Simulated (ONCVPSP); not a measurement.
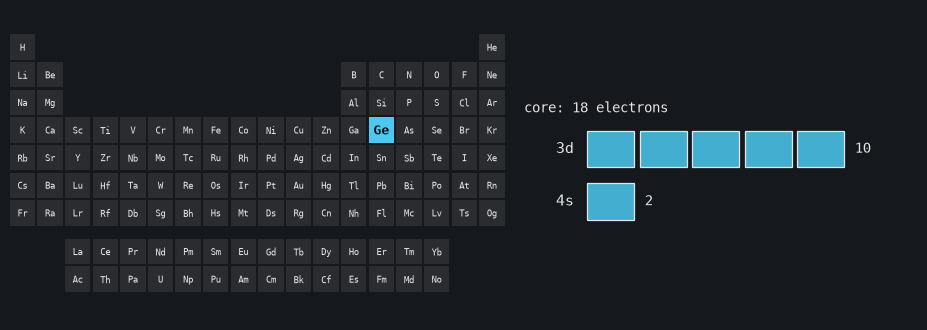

Figure 1. Left, the place of germanium in the periodic table; right, the valence shells of the reference configuration: a box for each of the 2l + 1 orbitals, shaded by the share of the shell that is filled, with the electron count at the right.

**Ge: pseudopotential generation**

System: germanium (Ge, Z = 32), core [Ar], reference valence 3d10 4s2 (an ion of charge +2), valence charge 14.
Method: ONCV potential, PBEsol, scalar-relativistic, made with ONCVPSP 4.0.1.

The input:
```
# ATOM AND REFERENCE CONFIGURATION
# atsym  z   nc   nv     iexc    psfile
  Ge 32.00    5    2  -116133      upf
#
#   n    l    f
    1    0    2.00
    2    0    2.00
    2    1    6.00
    3    0    2.00
    3    1    6.00
    3    2   10.00
    4    0    2.00
#
# PSEUDOPOTENTIAL AND OPTIMIZATION
# lmax
    2
#
#   l,   rc,      ep,       ncon, nbas, qcut
    0    1.55    0.00    4    9    3.50
    1    1.40    0.12    4    9    4.90
    2    1.00    0.00    3    8   13.80
#
# LOCAL POTENTIAL
# lloc, lpopt,  rc(5),   dvloc0
    4    1    0.85    6.00
#
# VANDERBILT-KLEINMAN-BYLANDER PROJECTORs
# l, nproj, debl
    0    2    2.00
    1    2    0.50
    2    3    3.00
#
# MODEL CORE CHARGE
# icmod, fcfact, rcfact
    3    4.50    1.65
#
# LOG DERIVATIVE ANALYSIS
# epsh1, epsh2, depsh
   -3.00    5.00    0.02
#
# OUTPUT GRID
# rlmax, drl
    6.00    0.01
#
# TEST CONFIGURATIONS
# ncnf
    4
# nvcnf
#   n    l    f
    3
    3    2   10.00
    4    0    2.00
    4    1    2.00
#
    3
    3    2   10.00
    4    0    2.00
    4    1    1.00
#
    2
    3    2   10.00
    4    0    1.00
#
    3
    3    2   10.00
    4    0    2.00
    4    1    1.50
#
```

Launched with:
```bash
oncvpsp.x < Ge.dat > Ge.out
```

The program's output (extracts):
```
ONCVPSP  (Optimized Norm-Conservinng Vanderbilt PSeudopotential)
scalar-relativistic version 4.0.1

#   n    l    f        energy (Ha)
    1    0    2.00    -4.0322436E+02
    2    0    2.00    -5.1105920E+01
    2    1    6.00    -4.4765663E+01
    3    0    2.00    -6.9126627E+00
    3    1    6.00    -4.9763034E+00
    3    2   10.00    -1.8091045E+00
    4    0    2.00    -1.0761344E+00

Reference configufation results
  iterations    22
  all-electron total energy (Ha)   -2.09645239D+03

Begin loop to  construct optimized pseudo wave functions
and semi-local pseudopoentials for all angular momenta

   Wellstate for l =  0  n =  6
     eigenvalue =   0.9239
     asymptotic potential =   1.4239
     half-point radius =  3.9667

Calculating optimized projector #   1

 for l=   0

    Fraction of norm inside rc  0.303763
    Optimizing pswf for qcut=   3.50 a_B^-1,  ecut=   6.11 Ha
    Residual kinetic energy error=  8.40D-03 Ha

    Energy error per electron        Cutoff
         Ha          eV             Ha
         0.01000     0.27211        5.86
         0.00100     0.02721       25.39
         0.00010     0.00272       86.39
         0.00001     0.00027      100.86

Calculating optimized projector #   2

 for l=   0

    Fraction of norm inside rc  0.071513
    Optimizing pswf for qcut=   3.50 a_B^-1,  ecut=   6.11 Ha
    Residual kinetic energy error=  1.40D-02 Ha

    Energy error per electron        Cutoff
         Ha          eV             Ha
         0.01000     0.27211        6.66
         0.00100     0.02721       29.28
         0.00010     0.00272      117.85
         0.00001     0.00027      135.60

WARNING wellstate: moderately localized bound state found for n= 4 l=  1
WARNING scattering state with energy  0.05000000
WARNING will be used for the first projector

   Wellstate for l =  1  n =  5
     eigenvalue =   0.0500
     asymptotic potential =   0.5500
     half-point radius =  4.0860

   Wellstate for l =  1  n =  5
     eigenvalue =   0.5500
     asymptotic potential =   1.0500
     half-point radius =  2.8697

Calculating optimized projector #   1

 for l=   1

    Fraction of norm inside rc  0.062731
    Optimizing pswf for qcut=   4.91 a_B^-1,  ecut=  12.07 Ha
    Residual kinetic energy error=  5.18D-04 Ha

    Energy error per electron        Cutoff
         Ha          eV             Ha
         0.01000     0.27211        2.92
         0.00100     0.02721        9.29
         0.00010     0.00272      116.31
         0.00001     0.00027      143.22

Calculating optimized projector #   2

 for l=   1

    Fraction of norm inside rc  0.077856
    Optimizing pswf for qcut=   4.91 a_B^-1,  ecut=  12.07 Ha
    Residual kinetic energy error=  2.02D-03 Ha

    Energy error per electron        Cutoff
         Ha          eV             Ha
         0.01000     0.27211        7.56
         0.00100     0.02721       16.57
         0.00010     0.00272      156.91
         0.00001     0.00027      185.75

   Wellstate for l =  2  n =  5
     eigenvalue =   1.1909
     asymptotic potential =   1.6909
     half-point radius =  3.0154

   Wellstate for l =  2  n =  6
     eigenvalue =   4.1909
     asymptotic potential =   4.6909
     half-point radius =  2.5760

Calculating optimized projector #   1

 for l=   2

    Fraction of norm inside rc  0.800533
    Optimizing pswf for qcut=  13.82 a_B^-1,  ecut=  95.50 Ha
    Residual kinetic energy error=  7.37D-05 Ha

    Energy error per electron        Cutoff
         Ha          eV             Ha
         0.01000     0.27211       72.87
         0.00100     0.02721       84.19
         0.00010     0.00272       94.65
         0.00001     0.00027      299.06

Calculating optimized projector #   2

 for l=   2

    Fraction of norm inside rc  0.031228
    Optimizing pswf for qcut=  13.82 a_B^-1,  ecut=  95.50 Ha
    Residual kinetic energy error=  3.18D-05 Ha

    Energy error per electron        Cutoff
         Ha          eV             Ha
         0.01000     0.27211       63.32
         0.00100     0.02721       78.68
         0.00010     0.00272       90.02
         0.00001     0.00027      125.63

Calculating optimized projector #   3

 for l=   2

    Fraction of norm inside rc  0.032388
    Optimizing pswf for qcut=  13.82 a_B^-1,  ecut=  95.50 Ha
    Residual kinetic energy error=  1.28D-04 Ha

    Energy error per electron        Cutoff
         Ha          eV             Ha
         0.01000     0.27211       69.58
         0.00100     0.02721       84.91
         0.00010     0.00272       96.93
         0.00001     0.00027      173.53

Construct Vanderbilt / Kleinmman-Bylander projectors

B matrix Hermiticity error, ll=   0
   1   2   -1.0521E-04

  Orthonormal projector coefficients  1.0924E+01  2.0062E+00

B matrix Hermiticity error, ll=   1
   1   2   -1.6157E-05

  Orthonormal projector coefficients -2.7054E+01  4.3664E+00

B matrix Hermiticity error, ll=   2
   1   2   -3.4014E-04
   1   3    5.8984E-04
   2   3    9.3791E-05

  Orthonormal projector coefficients -2.5769E+01 -1.3012E+01 -3.5249E+00

Model core correction analysis
  based on d2Exc/dn_idn_j

d2excae - all-electron derivatives

   -3.344342D-02   -7.544125D-03
   -7.542375D-03   -4.737904D-02

d2excps - pseudofunction derivatives with no core correction

   -5.307049D-02   -8.310582D-03
   -8.308499D-03   -4.871617D-02

rms 2nd derivative error    9.851193E-03

rmatch, rhocmatch    0.4764   64.9653

Teter function model core charge with specified parameters

d2excps - pseudofunction derivatives with core correction

   -3.554556D-02   -7.959710D-03
   -7.957609D-03   -4.865765D-02

rms 2nd derivative error    1.264808E-03

Pseudoatom total energy  -91.047386

Diagnostic tests using Vanderbilt-Kleinman-Bylander pseudopotentials
  1 or more projectors used as specified by nproj input data

   l    rcore       rmatch      e in        delta e   norm test  slope test

   0   1.5571661   1.6044450  -1.0761344  -0.0000026   1.0000340   0.9999896
   0   1.5571661   1.6044450   0.9238656   0.0000029   1.0005400   1.0005400

   1   1.4065956   1.4493029   0.0500000   0.0000273   1.0002272   1.0002272
   1   1.4065956   1.4493029   0.5500000   0.0000337   1.0002006   1.0002006

   2   1.0001943   1.0305623  -1.8091045  -0.0001932   1.0001659   1.0000997
   2   1.0001943   1.0305623   1.1908955  -0.0000023   1.0005055   1.0005055
   2   1.0001943   1.0305623   4.1908955  -0.0000773   1.0005204   1.0005204

 Testing for bound ghosts
   n   l    E NL Schr. Eq   E Basis Diag.   E Cutoff

   1   0       -1.076137       -1.070572    142.94

       1                       -3.869751    198.52  WARNING - GHOST(-)
   2   1       -0.727602       -0.682960    198.52

   3   2       -1.809298       -1.806974    443.35

 Testing for highly-localized positive-energy ghosts
       l    <radius>/rc     E Basis Diag.   E Cutoff

       0        0.264594        1.282164    142.94  WARNING - GHOST(+)

Test configuration 0

   n   l     f        eae           eps        diff
   1   0  2.0000 -403.22436181
   2   0  2.0000  -51.10592045
   2   1  6.0000  -44.76566347
   3   0  2.0000   -6.91266269
   3   1  6.0000   -4.97630339
   3   2 10.0000   -1.80910453   -1.80929769   -1.93D-04
   4   0  2.0000   -1.07613442   -1.07613704   -2.62D-06

    Total energies and differences
      AE_ref= -2.09645239D+03  AE_tst= -2.09645239D+03  dif=  0.00D+00
      PS_ref= -9.10473862D+01  PS_tst= -9.10473862D+01  dif= -7.39D-13
      PSP excitation error=  7.39D-13

Test configuration 1

   n   l     f        eae           eps        diff
   1   0  2.0000 -402.47925915
   2   0  2.0000  -50.36994596
   2   1  6.0000  -44.02854919
   3   0  2.0000   -6.17815540
   3   1  6.0000   -4.24181632
   3   2 10.0000   -1.07721084   -1.08003708   -2.83D-03
   4   0  2.0000   -0.43157489   -0.43151060    6.43D-05
   4   1  2.0000   -0.14321623   -0.14311345    1.03D-04

    Total energies and differences
      AE_ref= -2.09645239D+03  AE_tst= -2.09729404D+03  dif= -8.42D-01
      PS_ref= -9.10473862D+01  PS_tst= -9.18889149D+01  dif= -8.42D-01
      PSP excitation error= -1.17D-04

Test configuration 2

   n   l     f        eae           eps        diff
   1   0  2.0000 -402.81481964
   2   0  2.0000  -50.70273372
   2   1  6.0000  -44.36169648
   3   0  2.0000   -6.51055147
   3   1  6.0000   -4.57423367
   3   2 10.0000   -1.40889149   -1.41091947   -2.03D-03
   4   0  2.0000   -0.73106627   -0.73100437    6.19D-05
   4   1  1.0000   -0.41368296   -0.41355314    1.30D-04

    Total energies and differences
      AE_ref= -2.09645239D+03  AE_tst= -2.09702014D+03  dif= -5.68D-01
      PS_ref= -9.10473862D+01  PS_tst= -9.16151042D+01  dif= -5.68D-01
      PSP excitation error= -2.70D-05

Test configuration 3

   n   l     f        eae           eps        diff
   1   0  2.0000 -403.75293915
   2   0  2.0000  -51.62171909
   2   1  6.0000  -45.28256486
   3   0  2.0000   -7.42891696
   3   1  6.0000   -5.49206982
   3   2 10.0000   -2.31953567   -2.31547582    4.06D-03
   4   0  1.0000   -1.48424128   -1.48333972    9.02D-04

    Total energies and differences
      AE_ref= -2.09645239D+03  AE_tst= -2.09517392D+03  dif=  1.28D+00
      PS_ref= -9.10473862D+01  PS_tst= -8.97690505D+01  dif=  1.28D+00
      PSP excitation error=  1.39D-04

Test configuration 4

   n   l     f        eae           eps        diff
   1   0  2.0000 -402.63642531
   2   0  2.0000  -50.52612253
   2   1  6.0000  -44.18485837
   3   0  2.0000   -6.33420474
   3   1  6.0000   -4.39788099
   3   2 10.0000   -1.23302702   -1.23555567   -2.53D-03
   4   0  2.0000   -0.57417100   -0.57409103    8.00D-05
   4   1  1.5000   -0.27169449   -0.27156262    1.32D-04

    Total energies and differences
      AE_ref= -2.09645239D+03  AE_tst= -2.09719096D+03  dif= -7.39D-01
      PS_ref= -9.10473862D+01  PS_tst= -9.17858848D+01  dif= -7.38D-01
      PSP excitation error= -7.08D-05
```

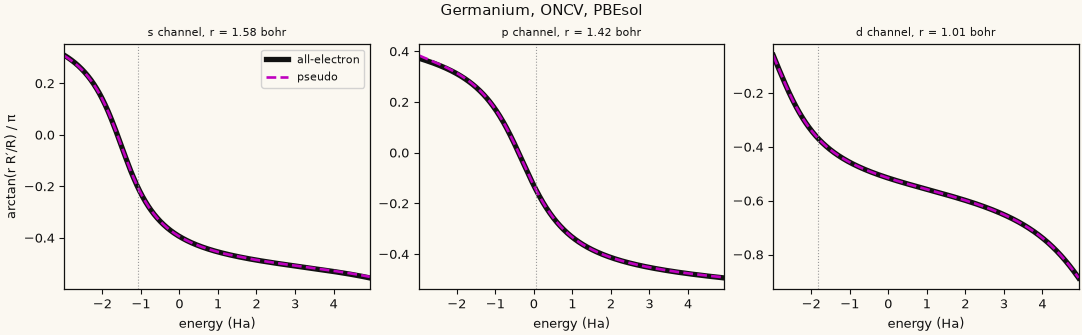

Figure 2. Unwrapped phase arctan(r R′/R) in units of π against energy, all-electron (solid) and pseudo (dashed); the pseudo phase is matched to the all-electron one at the reference energy. Here R(r) is the radial function. The dotted line marks the reference energy of the channel. Not drawn: f: not judged.

- Poles, where the radial function vanishes at the test radius: s: all-electron at 2.6 Ha, pseudo at 2.6 Ha; p: all-electron at no energy in the range, pseudo at no energy in the range; d: all-electron at -0.3 Ha, pseudo at -0.3 Ha.
- Range over which the phases agree within 0.05 rad: s: up to about 1.3 Ha; p: over the whole range drawn; d: over the whole range drawn. The potential isn't sound: its ghost test gives GHOST(-) flagged for p at -105.3 eV; GHOST(+) flagged for s at 34.9 eV.

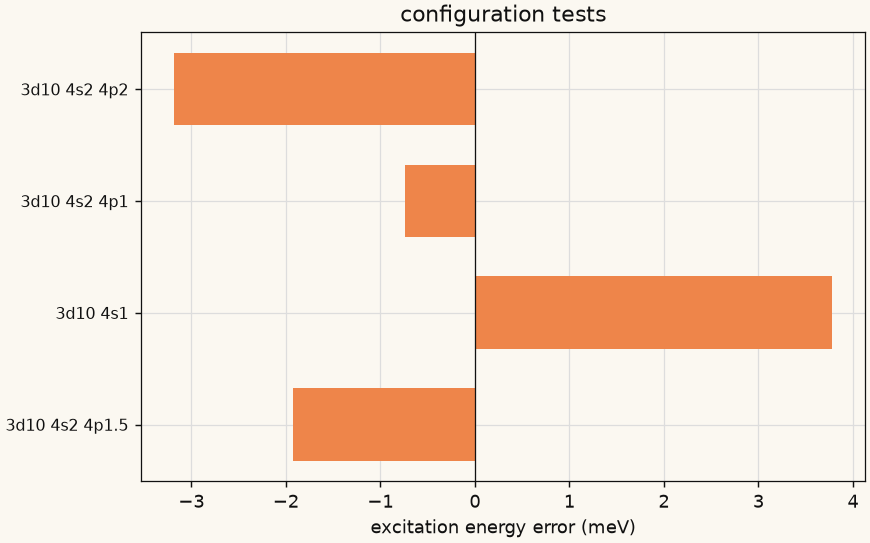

Figure 3. Errors, all-electron minus pseudo, of the energies of valence configurations relative to the unpolarised reference 3d10 4s2.

- Worst configuration: 3d10 4s1 (charge +3): the error is +3.8 meV on an all-electron energy of +34.79 eV relative to the reference, or 0.011 %.
- Errors in meV: 3d10 4s2 4p2: -3.2; 3d10 4s2 4p1: -0.7; 3d10 4s1: +3.8; 3d10 4s2 4p1.5: -1.9.

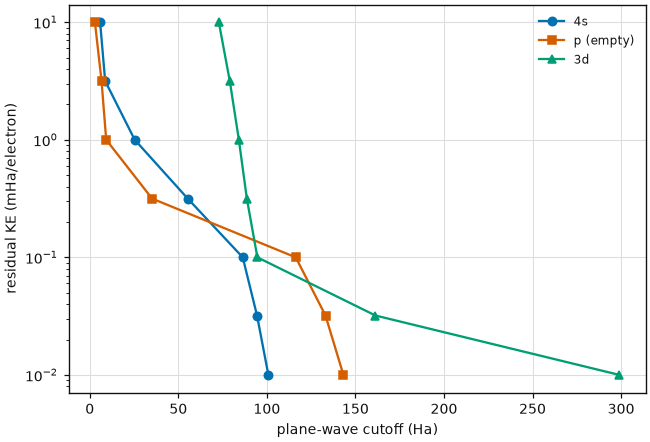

Figure 4. Residual kinetic energy of the pseudo-waves (the first of each channel, and further valence shells) beyond the plane-wave cutoff, as the generator prints it.

- Hardest wave at 1 mHa per electron: 3d, with rc = 1.00 bohr and qcut = 13.8 1/bohr. The optimisation minimises, but can't always remove, the kinetic energy above qcut²/2 = 95.2 Ha, and a larger rc would as a rule soften the wave at some cost in transferability.
- Cutoffs for 1 mHa per electron: 3d: 84 Ha; 4s: 25 Ha; p (empty): 9.3 Ha.
- Cutoffs for the occupied states: 84 Ha for 1 mHa and 95 Ha for 0.1 mHa per electron. The first is set by 3d.

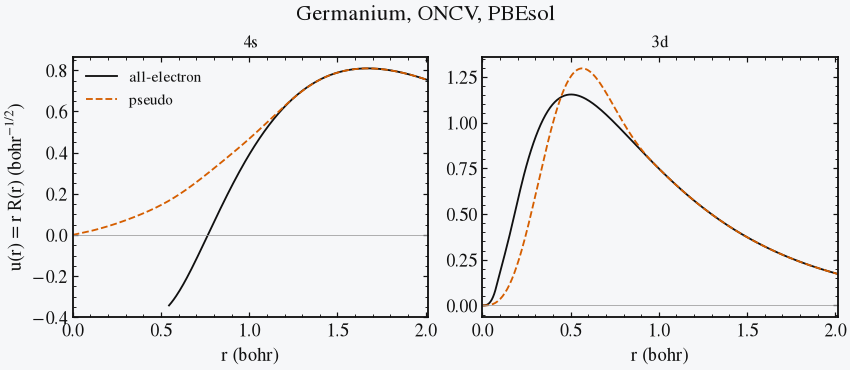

Figure 5. All-electron valence functions (solid) with their pseudo partners (dashed). The innermost oscillations of some all-electron curves aren't drawn. Reference configuration 3d10 4s2.

- Matching radii: 4s at 1.55 bohr; 3d at 1.00 bohr. The curves merge smoothly, so the plot gives these only roughly.
- Nodes of the pseudo-waves: 4s has no node; 3d has no node.
- Cutoffs needed: 84 Ha (loose) and 95 Ha (tight), as the cutoffs at which the residual kinetic energy of the hardest occupied pseudo-wave falls to 1 and 0.1 mHa per electron.

Results in brief:

- outcome: generated, with a ghost state
- cutoffs needed: 84 Ha and 95 Ha (the cutoffs at which the residual kinetic energy of the hardest occupied pseudo-wave falls to 1 and 0.1 mHa per electron)
- ghost test: GHOST(-) flagged for p at -105.3 eV; GHOST(+) flagged for s at 34.9 eV
- largest excitation error: +3.8 meV (all-electron minus pseudo) for 3d10 4s1, out of 4 test configurations
- rms error of d²Exc/dni dnj: 9.85 mHa without and 1.26 mHa with the model core
- range over which the phases arctan(r R′/R) at the test radius agree within 0.05 rad (a looser test near the poles than one of phase shifts): s: up to about 1.3 Ha; p: over the whole range computed; d: over the whole range computed; f: not judged, local potential alone
- hardware: 1 CPU thread, shared host
- wall time: 5.3 s

Remarks:

The potential has a bound ghost state, so it can't be used as it stands. Warnings of the program, in the generation or the tests: wellstate: moderately localized bound state found for n= 4 l= 1.
